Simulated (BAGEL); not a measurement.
# C2H7N (ethanamine): HF/6-31G(d) (density fitting with qzvpp-jkfit, spherical functions)

What is the vertical singlet–triplet gap of C2H7N (ethanamine) at HF/6-31G* (density fitting with qzvpp-jkfit, spherical functions)? 

The results are computed with BAGEL 1.2.2.

1 further run of the same task is left out (set aside as unsound or not needed). Runs told in other sessions of the task aren't counted.

## Step 1: The molecule

C2H7N: 10 atoms, total charge 0, spin state singlet. As SMILES, `CCN`. The shape is that of a PBE0-D4/def2-TZVP optimisation. This is one conformer, not always the lowest.

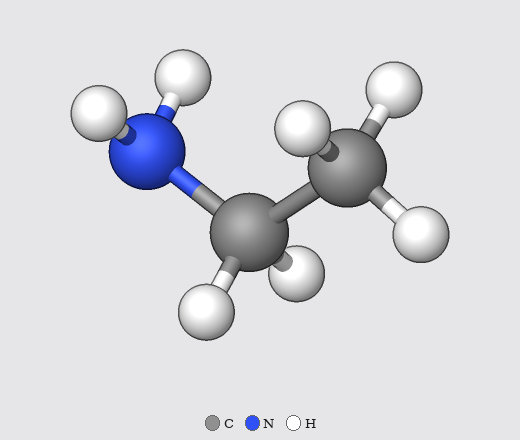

The structure, seen from a chosen angle (carbon grey, nitrogen blue, hydrogen white).

## Step 2: A single-point energy at HF/6-31G(d) (density fitting with qzvpp-jkfit, spherical functions)

File calc.json:

```json
{ "bagel" : [

{
  "title" : "molecule",
  "basis" : "6-31gs.json",
  "df_basis" : "qzvpp-jkfit",
  "angstrom" : true,
  "geometry" : [
    { "atom" : "C", "xyz" : [      -0.786000,       0.493000,      -0.521100 ] },
    { "atom" : "C", "xyz" : [       0.079100,      -0.652700,      -0.018000 ] },
    { "atom" : "N", "xyz" : [       1.196800,      -0.274900,       0.831400 ] },
    { "atom" : "H", "xyz" : [      -1.603400,       0.130900,      -1.151600 ] },
    { "atom" : "H", "xyz" : [      -0.194800,       1.198600,      -1.112400 ] },
    { "atom" : "H", "xyz" : [      -1.227000,       1.045500,       0.313900 ] },
    { "atom" : "H", "xyz" : [       0.480900,      -1.211500,      -0.869300 ] },
    { "atom" : "H", "xyz" : [      -0.539300,      -1.362800,       0.540400 ] },
    { "atom" : "H", "xyz" : [       0.864200,       0.221000,       1.650200 ] },
    { "atom" : "H", "xyz" : [       1.812700,       0.361800,       0.339500 ] }
  ]
},

{ "title" : "hf" },

{ "title" : "print", "file" : "orbitals.molden", "orbitals" : true }

]}
```

The basis set 6-31G* is read from a file made from the Basis Set Exchange's data (not shown).

Launch:

```
$ BAGEL_NUM_THREADS=1 BAGEL calc.json > calc.out
```

What it wrote:

```text
* using 1 threads per process

  ===============================================================
  ===============================================================

  *** Geometry ***

  { "atom" : "C", "xyz" : [     -1.485325,      0.931635,     -0.984736 ] },
  { "atom" : "C", "xyz" : [      0.149477,     -1.233424,     -0.034015 ] },
  { "atom" : "N", "xyz" : [      2.261624,     -0.519486,      1.571118 ] },
  { "atom" : "H", "xyz" : [     -3.029987,      0.247365,     -2.176209 ] },
  { "atom" : "H", "xyz" : [     -0.368119,      2.265026,     -2.102131 ] },
  { "atom" : "H", "xyz" : [     -2.318694,      1.975709,      0.593185 ] },
  { "atom" : "H", "xyz" : [      0.908769,     -2.289403,     -1.642739 ] },
  { "atom" : "H", "xyz" : [     -1.019129,     -2.575319,      1.021208 ] },
  { "atom" : "H", "xyz" : [      1.633101,      0.417629,      3.118426 ] },
  { "atom" : "H", "xyz" : [      3.425507,      0.683703,      0.641562 ] },

  Number of auxiliary basis functions:      353

  Since a DF basis is specified, we compute 2- and 3-index integrals:
    o Being stored without compression. Storage requirement is 0.009 GB

  Number of basis functions:       56
  Number of electrons      :       26

    * METHOD: MOLECULE                             0.22

  *** RHF ***

  === Nuclear Repulsion ===
    83.0578080470

      * DIIS with orbital gradients will be used.

  === RHF iteration (6-31gs.json) ===
      0       -134.10216021          0.02436690           0.04
      1       -134.21739378          0.01079210           0.03
      2       -134.24492112          0.00226703           0.03
      3       -134.24620656          0.00038161           0.03
      4       -134.24624917          0.00009425           0.03
      5       -134.24625318          0.00002478           0.03
      6       -134.24625364          0.00000802           0.03
      7       -134.24625369          0.00000257           0.03
      8       -134.24625369          0.00000070           0.03
      9       -134.24625369          0.00000022           0.03
     10       -134.24625369          0.00000009           0.03
     11       -134.24625369          0.00000003           0.03
     12       -134.24625369          0.00000001           0.03
    * SCF iteration converged.

    * Permanent dipole moment:
           (    0.286235,    -0.498851,     0.153517) a.u.

    * METHOD: HF                                   0.59

    * METHOD: PRINT                                0.01

  ===============================================================
```

It took 1.2 s on 1 thread of Intel Xeon Platinum 8259CL at 2.50GHz (Skylake/Cascade Lake), shared host; peak memory 0.08 GiB.

## Step 3: The triplet, same level

File job.json:

```json
{ "bagel": [

{
  "title": "molecule",
  "basis": "6-31gs.json",
  "df_basis": "qzvpp-jkfit",
  "angstrom": true,
  "geometry": [
    { "atom": "C", "xyz": [      -0.786000,       0.493000,      -0.521100 ] },
    { "atom": "C", "xyz": [       0.079100,      -0.652700,      -0.018000 ] },
    { "atom": "N", "xyz": [       1.196800,      -0.274900,       0.831400 ] },
    { "atom": "H", "xyz": [      -1.603400,       0.130900,      -1.151600 ] },
    { "atom": "H", "xyz": [      -0.194800,       1.198600,      -1.112400 ] },
    { "atom": "H", "xyz": [      -1.227000,       1.045500,       0.313900 ] },
    { "atom": "H", "xyz": [       0.480900,      -1.211500,      -0.869300 ] },
    { "atom": "H", "xyz": [      -0.539300,      -1.362800,       0.540400 ] },
    { "atom": "H", "xyz": [       0.864200,       0.221000,       1.650200 ] },
    { "atom": "H", "xyz": [       1.812700,       0.361800,       0.339500 ] }
  ]
},

{
  "title": "uhf",
  "charge": 0,
  "nopen": 2
},

{
  "title": "print",
  "file": "orbitals.molden",
  "orbitals": true
}

]}
```

The basis set 6-31G* is read from a file made from the Basis Set Exchange's data (not shown).

Launch:

```
$ BAGEL_NUM_THREADS=1 BAGEL job.json > job.out
```

What it wrote:

```text
* using 1 threads per process

  ===============================================================
  ===============================================================

  *** Geometry ***

  { "atom" : "C", "xyz" : [     -1.485325,      0.931635,     -0.984736 ] },
  { "atom" : "C", "xyz" : [      0.149477,     -1.233424,     -0.034015 ] },
  { "atom" : "N", "xyz" : [      2.261624,     -0.519486,      1.571118 ] },
  { "atom" : "H", "xyz" : [     -3.029987,      0.247365,     -2.176209 ] },
  { "atom" : "H", "xyz" : [     -0.368119,      2.265026,     -2.102131 ] },
  { "atom" : "H", "xyz" : [     -2.318694,      1.975709,      0.593185 ] },
  { "atom" : "H", "xyz" : [      0.908769,     -2.289403,     -1.642739 ] },
  { "atom" : "H", "xyz" : [     -1.019129,     -2.575319,      1.021208 ] },
  { "atom" : "H", "xyz" : [      1.633101,      0.417629,      3.118426 ] },
  { "atom" : "H", "xyz" : [      3.425507,      0.683703,      0.641562 ] },

  Number of auxiliary basis functions:      353

  Since a DF basis is specified, we compute 2- and 3-index integrals:
    o Being stored without compression. Storage requirement is 0.009 GB

  Number of basis functions:       56
  Number of electrons      :       26

    * METHOD: MOLECULE                             0.21

  *** Open-shell HF ***

  === Nuclear Repulsion ===
    83.0578080470

      * DIIS with orbital gradients will be used.

  === UHF iteration (6-31gs.json) ===
      0       -133.84181091          0.03555154           0.06
      1       -133.94653384          0.01768990           0.07
      2       -133.97633409          0.00950625           0.06
      3       -133.98656360          0.00351570           0.06
      4       -133.99229563          0.00156601           0.07
      5       -133.99315746          0.00057800           0.07
      6       -133.99337106          0.00014934           0.07
      7       -133.99340225          0.00005488           0.07
      8       -133.99340788          0.00002458           0.05
      9       -133.99340888          0.00000987           0.05
     10       -133.99340898          0.00000615           0.05
     11       -133.99340901          0.00000345           0.05
     12       -133.99340902          0.00000150           0.05
     13       -133.99340902          0.00000063           0.05
     14       -133.99340902          0.00000039           0.05
     15       -133.99340902          0.00000030           0.05
     16       -133.99340902          0.00000023           0.05
     17       -133.99340902          0.00000019           0.05
     18       -133.99340902          0.00000013           0.05
     19       -133.99340902          0.00000007           0.05
     20       -133.99340902          0.00000003           0.05
     21       -133.99340902          0.00000001           0.05
     22       -133.99340902          0.00000001           0.05
    * SCF iteration converged.

    * S^2 (UHF) is 2.0096

    * Permanent dipole moment:
           (    0.596669,     0.545595,     0.493566) a.u.

    * METHOD: UHF                                  1.40

    * METHOD: PRINT                                0.01

  ===============================================================
```

Run time: 2 s. Hardware: 1 thread of Intel Xeon Platinum 8259CL at 2.50GHz (Skylake/Cascade Lake), shared host; peak memory 0.08 GiB.

## Step 4: What came out

At HF/6-31G* (density fitting with qzvpp-jkfit, spherical functions):

| quantity | value |
| --- | --- |
| singlet: total energy | -134.24625 Eh |
| singlet: dipole moment | 1.51 D |
| singlet: HOMO energy | -10.42 eV |
| singlet: LUMO energy | 6.05 eV |
| singlet: HOMO–LUMO gap | 16.47 eV |
| triplet: total energy | -133.99341 Eh |
| triplet: dipole moment | 2.41 D |
| triplet: ⟨S²⟩ | 2.010 |
| vertical energy of the triplet above the singlet | 6.880 eV |

**Reading.** At this shape the triplet lies 6.88 eV (159 kcal/mol) above the singlet.
